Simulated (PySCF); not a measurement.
**RaF (charge +1): single-point calculation**

The run: single-point calculation of RaF, charge +1. Method and program: RHF/crenbl, mp2 (PySCF 2.14.0).

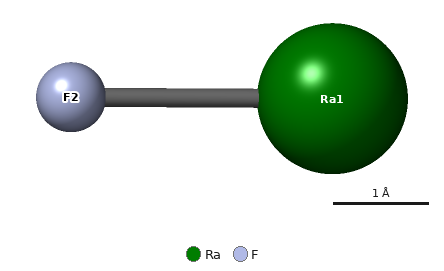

Figure 1. The structure as given in the input (ball-and-stick view, seen on its broad side; atoms are numbered from 1 in the order of the input). Sticks mark near contacts.

**The input**
```python
from pyscf import gto, scf, mp

mol = gto.M(
    atom='Ra 0 0 0; F 0 0 2.765',
    basis='crenbl',
    ecp={'Ra': 'crenbl', 'F': 'crenbl'},
    charge=1,
    spin=0,
    verbose=3,
)
mf = scf.RHF(mol)
mf.kernel()
mp.MP2(mf).kernel()
mf.dip_moment()
print('orbital energies (hartree):', mf.mo_energy[..., max(0, mol.nelec[1]-3):mol.nelec[0]+3].round(4))
```

Launch command:
```bash
OMP_NUM_THREADS=1 python input.py
```

**Output**
```
converged SCF energy = -47.505873110795
E(RMP2) = -47.7804153326384  E_corr = -0.274542221843318
E(SCS-RMP2) = -47.7709842019344  E_corr = -0.265111091139386

WARN: System has nonzero charge 1; the dipole moment is origin-dependent.
Location of origin: [0. 0. 0.]

Dipole moment(X, Y, Z, Debye): -0.00000, -0.00000, -10.33131
orbital energies (hartree): [-0.5681 -0.5681 -0.5673 -0.1814 -0.1218 -0.1218]
```

**Key numbers**

```tsv
quantity	value
outcome	converged
SCF energy	−47.505873 hartree
hardware	1 CPU thread, shared host
wall time	1.3 s
```

Hardware used: one thread of Arm Neoverse N1. The machine was shared with other jobs.
